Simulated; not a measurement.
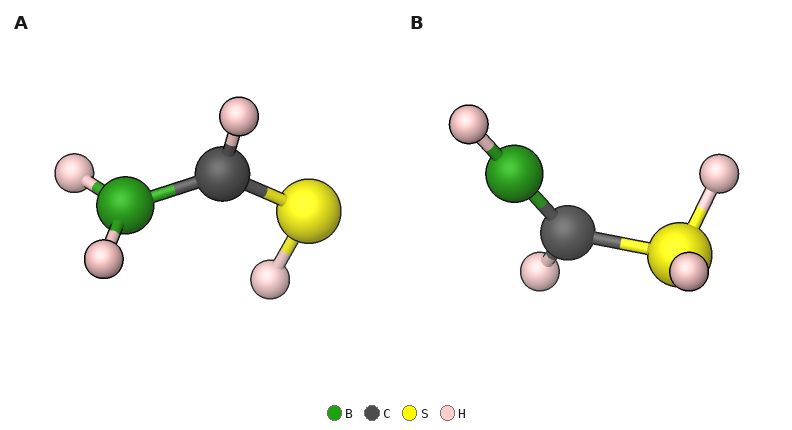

2 stationary structures of one formula. The species has charge +1 and is a spin singlet. Geometries: PBE0-D4/def2-TZVP. Electronic energies: B3LYP-D4/def2-TZVPP, without zero-point energy. No frequency run is at hand to confirm each as a minimum. Each is one conformer, not always the lowest.

**Rank them by energy, lowest first.**

A is lowest (Cs); B lies 16.9 kcal/mol above it.

Of two timed runs behind this (B3LYP-D4/def2-TZVPP; inputs of 7 atoms), the shorter took 1.9 s of wall time and the longer 2 s, on 2 threads of Arm Neoverse V2. The hosts were shared with other jobs. The program was a development build.
